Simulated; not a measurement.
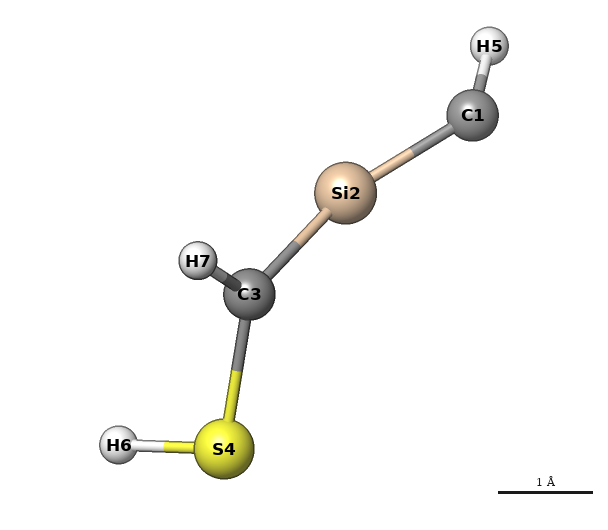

The atoms are numbered. Charge −1, singlet. The geometry was computed by an optimisation with PBE0-D4/def2-TZVPD. No frequency run is at hand to confirm it as a minimum.

What are the angles Si2–C1–H5, C1–Si2–C3, Si2–C3–S4, Si2–C3–H7, S4–C3–H7, C3–S4–H6?

```tsv
angle	degrees
Si2–C1–H5	131.8
C1–Si2–C3	159.0
Si2–C3–S4	122.9
Si2–C3–H7	120.2
S4–C3–H7	116.9
C3–S4–H6	104.5
```

The PBE0-D4/def2-TZVPD run behind this (7 atoms in its input) took 58 s of wall time on 2 threads of Arm Neoverse V2. The host was shared, so the time is rough. The program was a development build.
